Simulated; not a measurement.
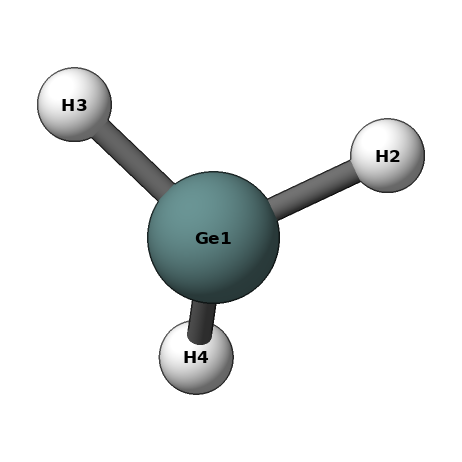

The questions are on Mulliken charges. Charge 0, doublet. The computed structure is the end point of a PBE0-D4/def2-TZVP optimisation. Method: UKS PBE0-D4/def2-TZVP.

Give the Mulliken charges atom by atom.

```
atom  value (e)
 Ge1      −0.07
  H2       0.02
  H3       0.02
  H4       0.02
```

Mulliken values depend strongly on the basis set and can even reverse the polarity of a bond.

Cost: the PBE0-D4/def2-TZVP relaxation behind this (4 atoms in its input) needed 0.5 s of wall time on 4 threads of Arm Neoverse V2. The host was shared with other jobs. The program was a development build.
